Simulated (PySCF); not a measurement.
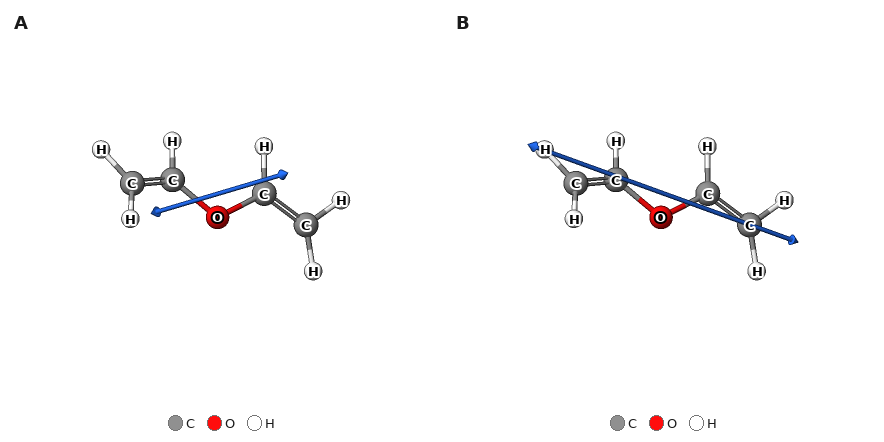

The double arrows show the directions of two transition dipoles from the ground state (lengths mean nothing). Geometry: a frame of a GFN2-xTB molecular-dynamics simulation, not a minimum. Method: TDDFT PBE0/def2-SVPD, vertical, gas phase, core orbitals frozen in the response (PySCF 2.14.0).

Question. One belongs to singlet state 1 and one to singlet state 2. Which is which?

Answer. A: state 2, 6.37 eV (195 nm), oscillator strength 0.049, mainly HOMO → LUMO+2 (weight 0.96).
B: state 1, 6.06 eV (205 nm), oscillator strength 0.42, mainly HOMO → LUMO (weight 0.95).

The TDDFT PBE0/def2-SVPD run behind this (11 atoms in its input) took 22 s on one thread of AMD EPYC, with a peak memory of 0.63 GiB. The host was shared, so the time is rough.
